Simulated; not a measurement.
Single-point calculation of PaBr$_{2}$

- system: PaBr$_{2}$ (P-3m1, 3 atoms in the cell)
- method: DFT, PBE, plane waves, PAW

The structure was built on a prototype by a generator; it need not be a known phase. The run did not end well. Figures and captions count atoms from 1; the log counts them from 0 in places.

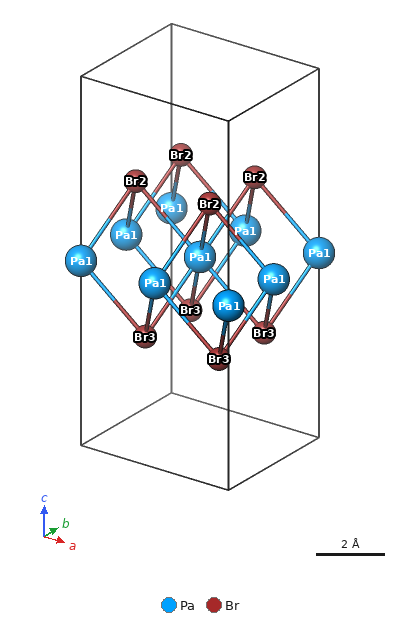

The structure as given in the input (ball-and-stick view of the 2 × 2 repeat of the cell, with the vacuum cut short, seen slightly off an axis; atoms are numbered from 1 in the order of the input).

## Outcome

| quantity | value |
| --- | --- |
| outcome | stopped at the time limit |
| space group (tolerance 0.01 Å) | P-3m1 (164) |
| hardware | 2 threads of Intel Xeon (Sapphire Rapids), 64 GiB of memory available, shared host |
| wall time | 66 s (CPU time 2.1 min) |
| peak memory | 1.5 GiB |

This input holds a deliberate fault: a mesh that breaks the symmetry (`kpoints.mp_grid.grid`). The mesh lacks the symmetry of the lattice, so spurious forces and shear stress can appear. The run was cut off by its time limit, so the output is incomplete. The program warns: the k-point mesh lowers the symmetry that the run can use; cancelled by the caller after 12 completed SCF iterations.

## Input file
```yaml
crystal:
  lattice:
    - [3.552839344176, 0.0, 0.0]
    - [-1.776419672088, 3.076849127621, 0.0]
    - [0.0, 0.0, 12.4952705741]
  atoms:
    - { symbol: Pa, position: [0.0, 0.0, 0.0], spin: 2.0 }
    - { symbol: Br, position: [0.3333333333333, 0.6666666666667, 0.1694739097] }
    - { symbol: Br, position: [0.6666666666667, 0.3333333333333, 0.8305260903] }
basis:
  ecutwfc: 420
  ecutrho_ratio: 4
kpoints:
  mp_grid: { grid: [12, 11, 5] }
hamiltonian:
  xc: pbe
scf:
  occupations: { method: gaussian, width: 0.05 }
  max_iter: 75
output:
  forces: true
  stress: true
magnetization:
  spin_polarized: true
```

Launch command:
```bash
dft run input.yaml --threads 2 --pin off --max-ram 3072MiB --backend cpu --events-out ev --progress --plain --runs-dir out
```

## Log
```
Warning: crystal.symmetry: narrowed to the stabiliser of the k-point mesh — unitary ops 12 → 2; excluded 10 operations that carry a point of the 12×11×5 mesh (shift [0, 0, 0]) off the mesh (the run samples exactly the mesh kpoints.mp_grid names, as under crystal.symmetry.detect: false, and its converged state has the mesh's symmetry, not the crystal's; ε∞, the Born charges and the force constants of a linear response (`dielectric:` by the response, `phonons.method: dfpt`) are averaged over those of the crystal's operations that the state keeps within a tolerance, where `mesh_tensors`, `unaveraged_element` or `gamma_mean_max_change_ev_ang2` stands beside them; a row that `dielectric.field_direction` solves alone is averaged likewise, with nothing beside; a Γ-centred mesh of equal divisions is mapped onto itself by every operation and keeps the whole group, as does a half-shifted one under kpoints.further_shifts: images)
band count auto-derived: 23 (N_el = 27.0; filled up to band 14; 19 by the electrons, moments and atoms)
Engine: dft, x86_64-unknown-linux-gnu
Pseudopotentials: kind: paw
Pseudopotential: Pa, paw, valence charge 13, recommended cutoff 420 eV (normal), Pa.paw
Pseudopotential: Br, paw, valence charge 7, recommended cutoff 420 eV (normal), Br.paw
Functional definition: PBE
  parameter kappa = 0.804
  parameter beta = 0.06672455060314922
  exchange = pbe_x(kappa = kappa, mu = beta*pi^2/3)
  correlation = pbe_c(beta = beta)
Crystal: 3 atoms, lattice volume = 136.593 Å³
Basis set: ecut = 420 eV, 2627 PW (Γ), exchange–correlation on 48×48×180 points (8 copies of the dense FFT grid, shifted against one another)
Bands: 23, of which v1, the nominal top of the filled ones, is band 14 counted from 1 (13 counted from 0)
Symmetry: 2 space group operations
k-points: 331 of 660
Non-local potential: Pa, projectors of the file, l = 0: 3, l = 1: 2, l = 2: 2, l = 3: 3
Non-local potential: Br, projectors of the file, l = 0: 2, l = 1: 2, l = 2: 2
PAW form: soft (Blöchl's): semilocal exchange-correlation on the pseudo side does not see the compensation charge
PAW one-centre angular grid: Pa, 590 points (default); XC on 64 Gauss nodes
PAW one-centre angular grid: Br, 110 points (default); XC on 64 Gauss nodes
Initial density: superposition of atomic densities (neutral atoms: chi_scale 0, normalization atom)
Starting moments: Σ|m| = 2 μB on 1 of 3 sites
Initial wavefunctions: pseudopotential atomic-orbital guess
Functional: x = pbe(κ = 0.804, μ = 0.2195149727645171), c = pbe(β = 0.06672455060314922)
SCF iter   1: F=—  HF=-19218.449310 eV  |F-HF|=—  |Δ(HF+E_count)|=         —  Δρ=2.75e-2 (↑2.75e-2 ↓2.01e-2)  dr2=2.67e0  dr2_m=5.62e-1  M=0.497 μB ∫|m|=0.687 μB  β_m=0.30  ethr=3.10e-3  ⟨swp⟩=7.0  Hψ=85815  notcnv=0
Mixer restart at iter 1: flushing history
preconditioner: auto → LDOS  [metal: Δε(μ)=0.021 eV  Ē_g=10.735 eV  σ=0.050 eV  W_gap=0.23  n_scr=14 (ndim 8)  ℏωp=15.8 eV  f_vac=0.387  D(μ)=2.19/eV (n_scr^D=6)]
spin=Collinear: LDOS preconditioning applied to the charge; magnetization (m = ρ↑ − ρ↓) channel mixes plain (no charge-response kernel on spin).
SCF iter   2: F=—  HF=-19217.912167 eV  |F-HF|=—  |Δ(HF+E_count)|=   5.37e-1  Δρ=1.98e-2 (↑1.98e-2 ↓1.26e-2)  dr2=3.45e-1  dr2_m=2.80e-1  M=0.481 μB ∫|m|=0.621 μB  β_m=0.40  ethr=3.10e-3  ⟨swp⟩=2.0  Hψ=29418  notcnv=0  defer=1650
SCF iter   3: F=—  HF=-19217.861038 eV  |F-HF|=—  |Δ(HF+E_count)|=   5.11e-2  Δρ=1.00e-2 (↑1.00e-2 ↓7.52e-3)  dr2=8.89e-2  dr2_m=8.25e-2  M=0.409 μB ∫|m|=0.513 μB  β_m=0.52  ethr=1.28e-3  ⟨swp⟩=2.6  Hψ=25847  notcnv=0  defer=1659
SCF iter   4: F=—  HF=-19217.864143 eV  |F-HF|=—  |Δ(HF+E_count)|=   3.10e-3  Δρ=2.84e-3 (↑2.39e-3 ↓2.84e-3)  dr2=3.76e-3  dr2_m=7.24e-3  M=0.250 μB ∫|m|=0.302 μB  β_m=0.70  ethr=3.29e-4  ⟨swp⟩=2.7  Hψ=28598  notcnv=0  defer=1659
SCF iter   5: F=—  HF=-19217.871637 eV  |F-HF|=—  |Δ(HF+E_count)|=   7.49e-3  Δρ=1.02e-3 (↑9.33e-4 ↓1.02e-3)  dr2=5.29e-4  dr2_m=1.07e-3  M=0.140 μB ∫|m|=0.163 μB  β_m=0.85  ethr=1.39e-5  ⟨swp⟩=2.0  Hψ=30099  notcnv=0  defer=1667
SCF iter   6: F=—  HF=-19217.873100 eV  |F-HF|=—  |Δ(HF+E_count)|=   1.46e-3  Δρ=2.39e-4 (↑2.39e-4 ↓2.23e-4)  dr2=1.51e-4  dr2_m=3.69e-5  M=0.096 μB ∫|m|=0.106 μB  β_m=0.85  ethr=1.96e-6  ⟨swp⟩=2.0  Hψ=24905  notcnv=0  defer=1669
SCF iter   7: F=—  HF=-19217.873150 eV  |F-HF|=—  |Δ(HF+E_count)|=   5.03e-5  Δρ=2.02e-4 (↑2.02e-4 ↓1.86e-4)  dr2=1.27e-5  dr2_m=4.39e-5  M=0.089 μB ∫|m|=0.098 μB  β_m=0.93  ethr=5.61e-7  ⟨swp⟩=2.2  Hψ=23333  notcnv=0  defer=1669
SCF iter   8: F=—  HF=-19217.873195 eV  |F-HF|=—  |Δ(HF+E_count)|=   4.50e-5  Δρ=1.08e-4 (↑1.08e-4 ↓9.41e-5)  dr2=6.14e-6  dr2_m=1.14e-5  M=0.074 μB ∫|m|=0.081 μB  β_m=0.96  ethr=4.71e-8  ⟨swp⟩=2.2  Hψ=24392  notcnv=0  defer=1669
SCF iter   9: F=—  HF=-19217.873211 eV  |F-HF|=—  |Δ(HF+E_count)|=   1.60e-5  Δρ=4.93e-5 (↑4.93e-5 ↓4.90e-5)  dr2=1.22e-6  dr2_m=2.74e-6  M=0.060 μB ∫|m|=0.066 μB  β_m=0.98  ethr=2.27e-8  ⟨swp⟩=2.4  Hψ=24566  notcnv=0  defer=1669
SCF iter  10: F=—  HF=-19217.873221 eV  |F-HF|=—  |Δ(HF+E_count)|=   9.65e-6  Δρ=2.30e-5 (↑2.30e-5 ↓1.90e-5)  dr2=1.80e-6  dr2_m=3.89e-7  M=0.048 μB ∫|m|=0.052 μB  β_m=0.93  ethr=4.52e-9  ⟨swp⟩=3.4  Hψ=31238  notcnv=0  defer=1669
SCF iter  11: F=—  HF=-19217.873222 eV  |F-HF|=—  |Δ(HF+E_count)|=   8.27e-7  Δρ=1.06e-5 (↑8.41e-6 ↓1.06e-5)  dr2=4.09e-7  dr2_m=8.55e-8  M=0.043 μB ∫|m|=0.047 μB  β_m=0.97  ethr=4.52e-9  ⟨swp⟩=2.1  Hψ=24267  notcnv=0  defer=1669
SCF iter  12: F=—  HF=-19217.873222 eV  |F-HF|=—  |Δ(HF+E_count)|=   2.18e-7  Δρ=5.11e-6 (↑5.11e-6 ↓4.83e-6)  dr2=1.35e-7  dr2_m=1.82e-8  M=0.042 μB ∫|m|=0.046 μB  β_m=0.98  ethr=1.52e-9  ⟨swp⟩=2.1  Hψ=22567  notcnv=0  defer=1669
```

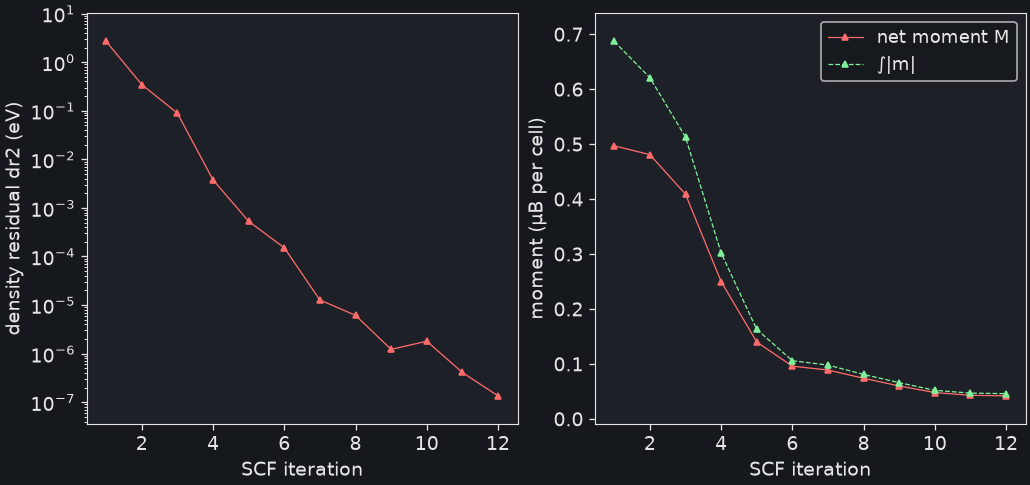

Convergence of the self-consistent field: density residual dr2 and magnetic moment against the SCF iteration. The run ended after 12 iterations. The net moment goes from 0.5 to 0.0 μB per cell, and ∫|m| falls to zero.

```
Error: SIGTERM received: cancelled by the caller after 12 completed SCF iterations
```
